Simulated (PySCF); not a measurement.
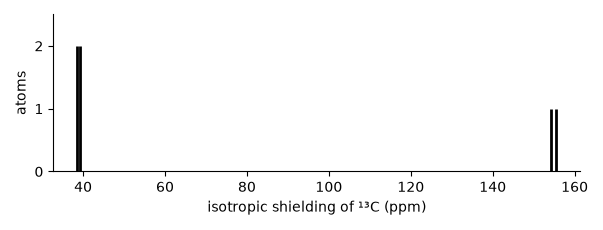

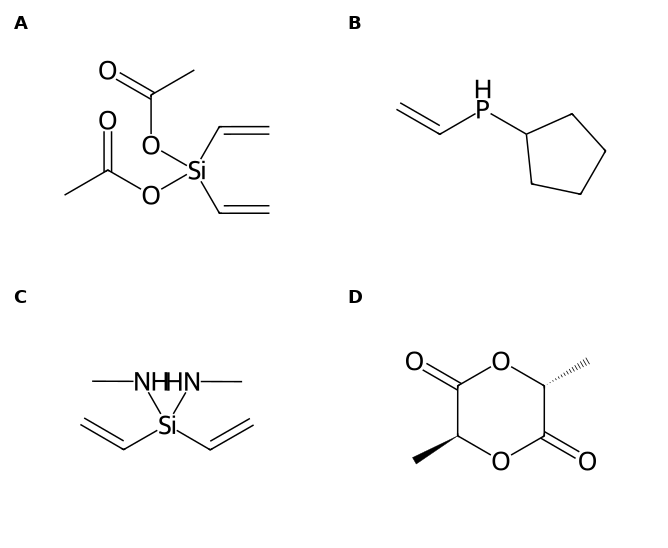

The sticks are computed shieldings of one of the molecules, for one fixed geometry (PBE0-D3(BJ)/def2-SVP) with near-equal lines merged to their mean. Low shielding means a high chemical shift. Method: GIAO ωB97X-D/pcSseg-1 NMR shielding, non-relativistic, gas phase (PySCF 2.14.0).

Which molecule gives this pattern?

Answer. C, `C=C[Si](C=C)(NC)NC`. Its 6 C atoms give lines at 38.5 (2 atoms), 39.4 (2 atoms), 154.2, 155.5 ppm.

Cost: 4 timed runs behind this (wB97X-D/pcSseg-1 NMR shielding; inputs of 18 to 25 atoms) took 27 to 91 s of wall time each, on 1 to 2 threads of various AMD EPYC and Intel Xeon processors. The hosts were shared, so the times are rough.
